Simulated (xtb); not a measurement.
# Geometry relaxation, with input and output: CH3NOSn (part 1 of 3)

- system: CH3NOSn, SMILES O=C=[N][SnH3]
- method: GFN2-xTB (xtb 6.7.1)

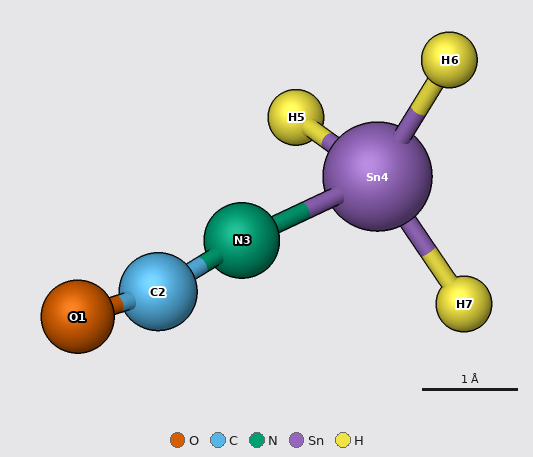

*The structure as given in the input (ball-and-stick view, seen at a tilt; atoms are numbered from 1 in the order of the input). Sticks mark near contacts.*

Bond lengths as drawn: C–N 1.29 Å, C–O 1.14 Å, H–Sn 1.64 to 1.71 Å and N–Sn 1.94 Å.

Input file (struc.tmol)
```
$coord
      1.740796808744     -4.930730096157      3.043838560718  o
      1.320956355636     -3.196433945282      1.830804464060  c
      0.424073439627     -1.234690358047      0.693189337035  n
     -0.612422442469      1.819579490880     -1.062630794400  sn
     -2.983197249379      0.754151901816     -2.760757587250  h
     -1.611388363730      3.826525327016      1.272787236719  h
      1.899684981303      2.685697665579     -2.759831621448  h
$end
```

File xcontrol
```
$chrg 0
$spin 0
$opt
   hessian=old
$end
```

Run on 1 thread of Intel Xeon @ 2.50GHz (Skylake/Cascade Lake), 189 GiB of memory available, shared host.

Command:
```bash
xtb struc.tmol --input xcontrol -o tight --gfn 2 -P 1 | tee run.log
```

What the program printed
```
* xtb version 6.7.1
   ID    Z sym.   atoms
    1    8 o      1
    2    6 c      2
    3    7 n      3
    4   50 sn     4
    5    1 h      5-7

           -------------------------------------------------
          |                Calculation Setup                |
           -------------------------------------------------

          program call               : xtb struc.tmol --input xcontrol -o tight --gfn 2 -P 1
          coordinate file            : struc.tmol
          omp threads                :                     1

           -------------------------------------------------
          |                 G F N 2 - x T B                 |
           -------------------------------------------------

      * Hamiltonian:
        H0-scaling (s, p, d)           1.850000    2.230000    2.230000
        zeta-weighting                 0.500000
      * Dispersion:
        s8                             2.700000
        a1                             0.520000
        a2                             5.000000
        s9                             5.000000
      * Repulsion:
        kExp                           1.500000    1.000000
        rExp                           1.000000
      * Coulomb:
        alpha                          2.000000
        third order                    shell-resolved
        anisotropic                    true
        a3                             3.000000
        a5                             4.000000
        cn-shift                       1.200000
        cn-exp                         4.000000
        max-rad                        5.000000

          ...................................................
          :                      SETUP                      :
          :.................................................:
          :  # basis functions                  25          :
          :  # atomic orbitals                  24          :
          :  # shells                           12          :
          :  # electrons                        22          :
          :  max. iterations                   250          :
          :  Hamiltonian                  GFN2-xTB          :
          :  restarted?                      false          :
          :  GBSA solvation                  false          :
          :  PC potential                    false          :
          :  electronic temp.          300.0000000     K    :
          :  accuracy                    1.0000000          :
          :  -> integral cutoff          0.2500000E+02      :
          :  -> integral neglect         0.1000000E-07      :
          :  -> SCF convergence          0.1000000E-05 Eh   :
          :  -> wf. convergence          0.1000000E-03 e    :
          :  Broyden damping             0.4000000          :
          :  net charge                          0          :
          :  unpaired electrons                  0          :
          ...................................................

 iter      E             dE          RMSdq      gap      omega  full diag
   1    -12.2098155 -0.122098E+02  0.116E+01    2.55       0.0  T
   2    -12.3946597 -0.184844E+00  0.165E+01    4.22       1.0  T
   3    -12.7929354 -0.398276E+00  0.102E+01    5.40       1.0  T
   4    -12.7870971  0.583825E-02  0.788E+00    5.38       1.0  T
   5    -12.8442717 -0.571746E-01  0.116E+00    5.58       1.0  T
   6    -12.8502288 -0.595703E-02  0.180E+00    5.34       1.0  T
   7    -12.8512560 -0.102720E-02  0.566E-01    5.48       1.0  T
   8    -12.8515447 -0.288770E-03  0.183E-01    5.52       1.0  T
   9    -12.8515621 -0.173883E-04  0.480E-02    5.52       1.0  T
  10    -12.8515625 -0.343616E-06  0.393E-03    5.52       9.6  T
  11    -12.8515625 -0.495587E-07  0.131E-03    5.52      28.9  T
  12    -12.8515625 -0.440830E-08  0.115E-03    5.52      32.7  T
  13    -12.8515625 -0.841920E-09  0.105E-04    5.52     361.5  T
  14    -12.8515625 -0.626699E-11  0.109E-04    5.52     347.8  T

   *** convergence criteria satisfied after 14 iterations ***

         #    Occupation            Energy/Eh            Energy/eV
      -------------------------------------------------------------
         1        2.0000           -0.7883082             -21.4510
       ...           ...                  ...                  ...
         5        2.0000           -0.5787057             -15.7474
         6        2.0000           -0.5756921             -15.6654
         7        2.0000           -0.4965349             -13.5114
         8        2.0000           -0.4675481             -12.7226
         9        2.0000           -0.4641278             -12.6296
        10        2.0000           -0.4203425             -11.4381
        11        2.0000           -0.4193981             -11.4124 (HOMO)
        12                         -0.2164188              -5.8891 (LUMO)
        13                         -0.2108028              -5.7362
        14                         -0.1997637              -5.4358
        15                         -0.1536915              -4.1822
        16                         -0.1459423              -3.9713
       ...                                ...                  ...
        24                          1.1215415              30.5187
      -------------------------------------------------------------
                  HL-Gap            0.2029793 Eh            5.5233 eV
             Fermi-level           -0.3179084 Eh           -8.6507 eV

 SCC (total)                   0 d,  0 h,  0 min,  0.012 sec
 SCC setup                      ...        0 min,  0.000 sec (  1.499%)
 Dispersion                     ...        0 min,  0.000 sec (  0.503%)
 classical contributions        ...        0 min,  0.000 sec (  0.226%)
 integral evaluation            ...        0 min,  0.002 sec ( 15.011%)
 iterations                     ...        0 min,  0.006 sec ( 54.182%)
 molecular gradient             ...        0 min,  0.003 sec ( 26.495%)
 printout                       ...        0 min,  0.000 sec (  1.830%)

         :::::::::::::::::::::::::::::::::::::::::::::::::::::
         ::                     SUMMARY                     ::
         :::::::::::::::::::::::::::::::::::::::::::::::::::::
         :: total energy             -12.735128433581 Eh    ::
         :: gradient norm              0.230862999946 Eh/a0 ::
         :: HOMO-LUMO gap              5.523347481650 eV    ::
         ::.................................................::
         :: SCC energy               -12.851561414616 Eh    ::
         :: -> isotropic ES            0.026636816609 Eh    ::
         :: -> anisotropic ES          0.003623236642 Eh    ::
         :: -> anisotropic XC          0.004291197092 Eh    ::
         :: -> dispersion             -0.003462517521 Eh    ::
         :: repulsion energy           0.116432981036 Eh    ::
         :: add. restraining           0.000000000000 Eh    ::
         :: total charge              -0.000000000000 e     ::
         :::::::::::::::::::::::::::::::::::::::::::::::::::::

      -----------------------------------------------------------
     |                   =====================                   |
     |                        A N C O P T                        |
     |                   =====================                   |
     |               Approximate Normal Coordinate               |
     |                Rational Function Optimizer                |
      -----------------------------------------------------------
      -----------------------------------------------------------
     |                   =====================                   |
     |                        A N C O P T                        |
     |                   =====================                   |
     |               Approximate Normal Coordinate               |
     |                Rational Function Optimizer                |
      -----------------------------------------------------------

          ...................................................
          :                      SETUP                      :
          :.................................................:
          :   optimization level             tight          :
          :   max. optcycles                   200          :
          :   ANC micro-cycles                  20          :
          :   degrees of freedom                15          :
          :.................................................:
          :   RF solver                   davidson          :
          :   write xtbopt.log                true          :
          :   linear?                        false          :
          :   energy convergence         0.1000000E-05 Eh   :
          :   grad. convergence          0.8000000E-03 Eh/α :
          :   maxmium RF displ.          1.0000000          :
          :   Hlow (freq-cutoff)         0.1000000E-01      :
          :   Hmax (freq-cutoff)         5.0000000          :
          :   S6 in model hess.         20.0000000          :
          ...................................................

generating ANC from exact Hessian ...
Using Lindh-Hessian (1995)
 Shifting diagonal of input Hessian by    1.0255687226854101E-002
 Lowest  eigenvalues of input Hessian
    0.010000    0.000000    0.000000    0.000000    0.000000    0.000000
    0.000000    0.010813    0.012907    0.013337    0.013540    0.014496
    0.016393    0.063782    0.102125    0.230239    0.276197    0.285043
 Highest eigenvalues
    0.230239    0.276197    0.285043    0.811217    1.131535    2.835951

........................................................................
.............................. CYCLE    1 ..............................
........................................................................

 iter      E             dE          RMSdq      gap      omega  full diag
   1    -12.8515625 -0.128516E+02  0.696E-05    5.52       0.0  T
   2    -12.8515625 -0.114397E-11  0.117E-05    5.52    3227.6  T
   3    -12.8515625 -0.298428E-12  0.192E-05    5.52    1969.7  T
     SCC iter.                  ...        0 min,  0.002 sec
     gradient                   ...        0 min,  0.003 sec
 * total energy  :   -12.7351284 Eh     change       -0.9899637E-11 Eh
   gradient norm :     0.2308616 Eh/α   predicted     0.0000000E+00 (-100.00%)
   displ. norm   :     0.2189309 α      lambda       -0.3037017E-01
   maximum displ.:     0.1039419 α      in ANC's #12, #14, #9, ...

........................................................................
.............................. CYCLE    2 ..............................
........................................................................

 iter      E             dE          RMSdq      gap      omega  full diag
   1    -12.8944860 -0.128945E+02  0.150E+00    6.36       0.0  T
   2    -12.8982837 -0.379771E-02  0.105E+00    6.37       1.0  T
   3    -12.9003196 -0.203588E-02  0.618E-01    6.34       1.0  T
   4    -12.9004244 -0.104806E-03  0.126E-01    6.32       1.0  T
   5    -12.9004752 -0.507999E-04  0.579E-02    6.34       1.0  T
   6    -12.9004769 -0.171800E-05  0.173E-02    6.33       2.2  T
   7    -12.9004770 -0.615730E-07  0.168E-02    6.34       2.3  T
   8    -12.9004772 -0.173273E-06  0.207E-03    6.34      18.3  T
   9    -12.9004772 -0.153671E-07  0.140E-03    6.34      27.0  T
  10    -12.9004772 -0.229422E-08  0.365E-04    6.34     103.6  T
  11    -12.9004772 -0.234117E-09  0.463E-05    6.34     817.0  T
     SCC iter.                  ...        0 min,  0.005 sec
     gradient                   ...        0 min,  0.004 sec
 * total energy  :   -12.7530679 Eh     change       -0.1793948E-01 Eh
   gradient norm :     0.0272732 Eh/α   predicted    -0.1591291E-01 ( -11.30%)
   displ. norm   :     0.2547570 α      lambda       -0.1862510E-02
   maximum displ.:     0.1373260 α      in ANC's #6, #1, #7, ...

........................................................................
.............................. CYCLE    3 ..............................
........................................................................
```

Timing: the xtb run behind this (7 atoms in its input) took 0.15 s (wall time) on one thread of Intel Xeon at 2.5 GHz (Skylake/Cascade Lake). The machine was shared with other jobs, which can slow a run.
